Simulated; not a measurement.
PtS$_{2}$F (slab)

```
Pt S F
1.0
     3.42846    0.00000    0.00000
    -1.71423    2.96914    0.00000
     0.00000    0.00000   19.83450
Pt S F
1 2 1
Cartesian
  0.0000 0.0000 5.4172
  0.0000 1.9794 6.8346
  0.0000 1.9794 4.0000
  0.5714 1.6495 9.5045
```

A point of a scan over the structure, not its minimum; not relaxed (largest force 0.8 eV/Å); PAW files of the earlier set (soft_1); spin-polarised.

These are results of DFT PBE+D3(BJ), scalar-relativistic, plane waves, PAW, not measurements.

Core electrons are frozen (PAW), and the valence fields are smoothed inside the atomic spheres.

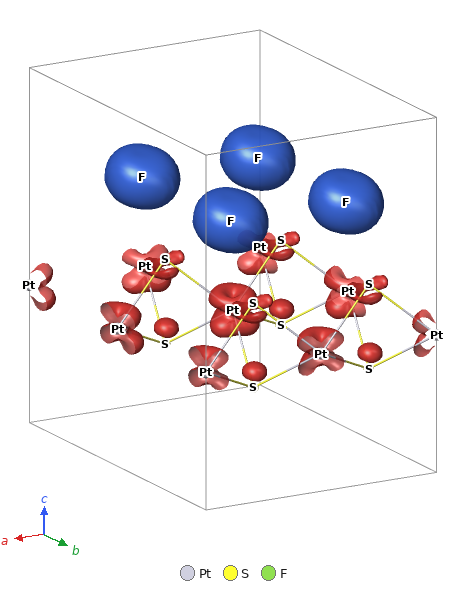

Figure 1. Isosurfaces of the spin density at +0.015 (blue) and −0.015 e/Å³ (red), seen at an oblique angle. Sticks mark near contacts.

### Where is the spin, and how is it ordered?

The spin density sits on F: +0.7 μB in one cell of 4 atoms, with smaller moments on Pt (up to −0.05 μB): a single local moment. The cell of the calculation (4 atoms) carries 0.5 μB of net spin moment.

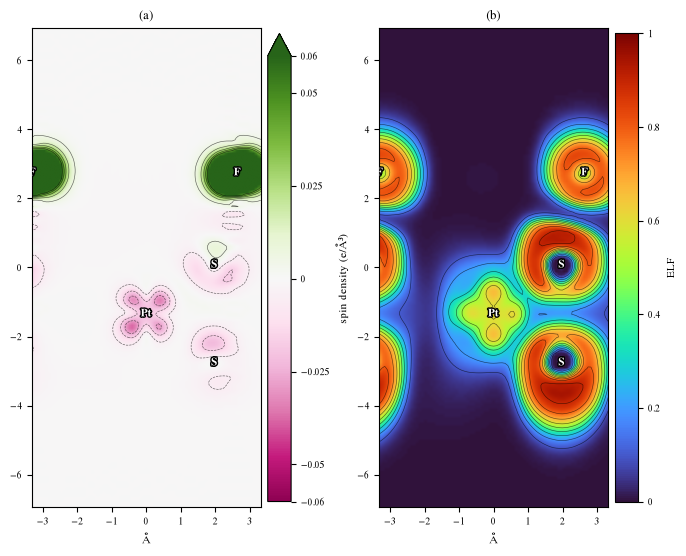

Figure 2. (a) magnetisation density (up minus down); (b) electron localisation function on the (110) plane of the calculation cell, a cut from vacuum to vacuum.

### Read the bonding off the picture.

The plane passes through Pt, S and F nuclei. Pt–S (2.43 Å): the ELF peaks at about 0.85 in the valence shell of S, 0.8 Å from its nucleus, and is about 0.40 at the midpoint. S–F (2.75 Å): the ELF peaks at about 0.90 in the valence shell of S, 0.9 Å from its nucleus, and drops to about 0.10 between the two atoms (no shared electron pair shows on this line). The features right at Pt lie inside the PAW spheres, where the map follows smoothed inner orbitals and isn't to be read closely.

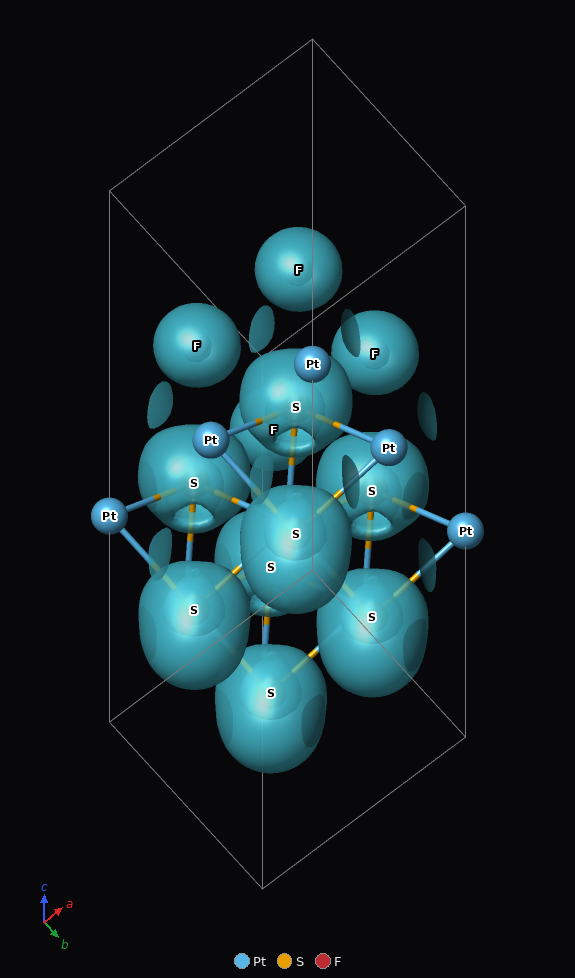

Figure 3. Isosurface of the electron localisation function at 0.7 (cyan), seen at an oblique angle. Core shells and regions of very low density are left out. Sticks mark near contacts.

### Describe the localisation domains.

The surface consists of one region wrapped around F (its valence shell) and two regions wrapped around S (the valence shell of each), counted in one cell of 4 atoms. Counts are for one cell; the picture repeats the cell along the surface.

### Metal or insulator at this level of theory?

It is gapless in this calculation (a metal or semimetal).

Run time: the PBE+D3(BJ) single point behind this (4 atoms in its input) took 1.7 min of wall time on one thread of Arm Neoverse N1, with a peak memory of 0.49 GiB. Command: `dft run input.yaml --threads 1 --pin off --max-ram 3072MiB --backend cpu --events-out ev --progress --plain --runs-dir out`. The host was shared with other jobs. The program was a development build.
